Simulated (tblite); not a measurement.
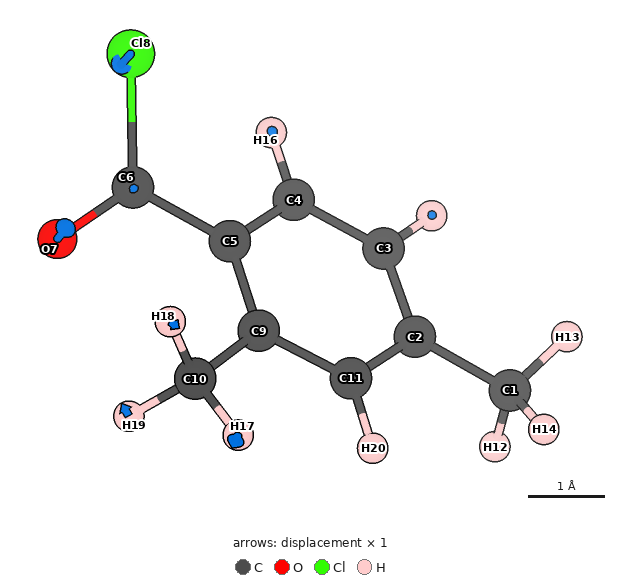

A relaxation of C$_{9}$H$_{9}$ClO. The starting structure is drawn; blue arrows show the displacements, at their true length. The two geometries are superimposed by the best rigid fit.

Style: ball-and-stick. Shown from a free direction.

The calculation used GFN2-xTB geometry optimisation, gas phase (tblite). 

> What did the optimiser do to the structure, and how much energy did it gain?

After 87 geometry steps the energy has fallen by 6.78 kcal/mol. The largest move after the best rigid fit is that of the Cl atom, 0.74 Å. Largest moves by element: Cl 0.74 Å, O 0.63 Å, H 0.30 Å, C 0.10 Å. Among the contacts that change: C–O 1.229 → 1.191 Å, C–C 1.492 → 1.456 Å, C–Cl 1.760 → 1.791 Å, C–C 1.415 → 1.387 Å. Among the angles between lasting bonds that change: C–C–O 118.2° → 128.8°, O–C–Cl 122.6° → 116.8°, C–C–Cl 119.2° → 114.4°. Groups turn about C–C by about 30°.

The GFN2-xTB geometry optimisation behind this (20 atoms in its input) took 1.4 s (wall time) on one thread of Intel Xeon Platinum 8259CL, with a peak memory of 0.18 GiB. The host was shared, so the time is rough.
